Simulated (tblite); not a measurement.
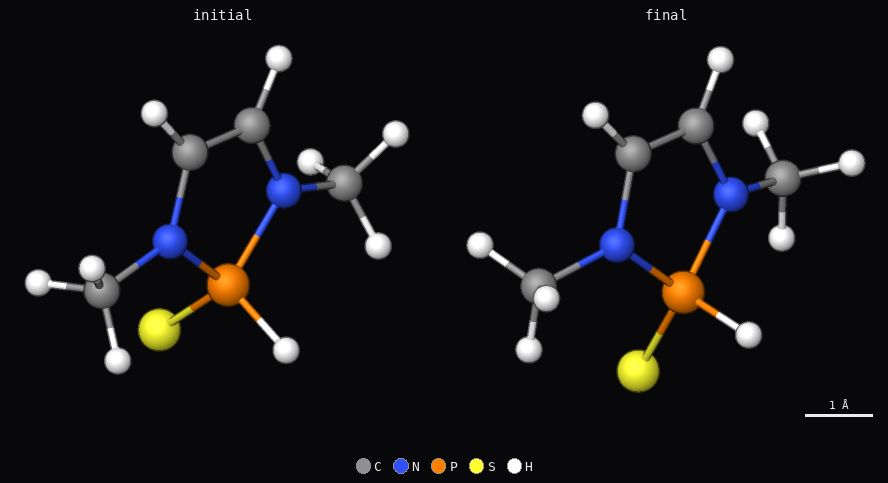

The structure of C₄H₉N₂PS before (left) and after (right) a relaxation, at one scale.

A ball-and-stick model, seen from a free direction.

Method: GFN2-xTB geometry optimisation, gas phase (tblite). 

Question: Describe what moved and what it gained.

Answer: After 95 geometry steps the energy has fallen by 0.263 eV. The S atom moves most after the best rigid fit: 0.86 Å. By element the largest moves are S 0.86 Å, H 0.80 Å, P 0.24 Å, C 0.14 Å, N 0.08 Å. Among the contacts that change: C–N 1.369 → 1.402 Å, N–P 1.657 → 1.681 Å, C–N 1.424 → 1.442 Å, P–S 1.947 → 1.929 Å. Bond angles that change, for instance: N–P–H 109.8° → 103.0°, C–N–C 128.7° → 122.7°, N–P–S 116.5° → 122.3°. Among other motions, torsion angles change about C–N by about 40°, C–N by about 40°. The run took 0.61 s on 1 thread of Arm Neoverse V2 (shared host).
